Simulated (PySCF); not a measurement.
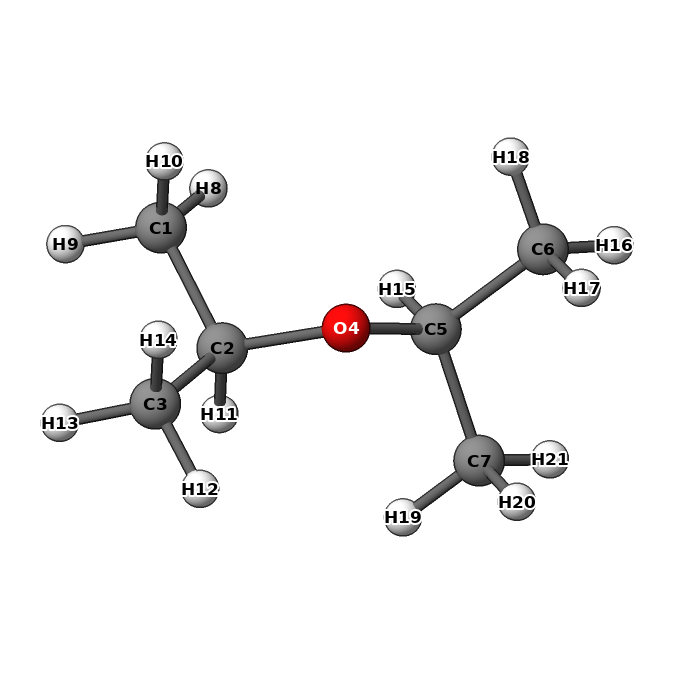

The questions are on IAO charges. The geometry was computed by an optimisation with GFN2-xTB. No frequency run is at hand to confirm it as a minimum. Method: PBE0/pcSseg-1, gas phase (PySCF 2.14.0).

List the IAO charges.

| atom | value (e) |
| --- | --- |
| C1 | −0.43 |
| C2 | 0.11 |
| C3 | −0.42 |
| O4 | −0.42 |
| C5 | 0.11 |
| C6 | −0.42 |
| C7 | −0.43 |
| H8 | 0.14 |
| H9 | 0.14 |
| H10 | 0.14 |
| H11 | 0.11 |
| H12 | 0.15 |
| H13 | 0.14 |
| H14 | 0.14 |
| H15 | 0.11 |
| H16 | 0.14 |
| H17 | 0.14 |
| H18 | 0.15 |
| H19 | 0.14 |
| H20 | 0.14 |
| H21 | 0.14 |

The PBE0/pcSseg-1 NMR shielding run behind this (21 atoms in its input) took 24 s of wall time on one thread of Arm Neoverse V2, with a peak memory of 0.8 GiB. The host was shared, so the time is rough.
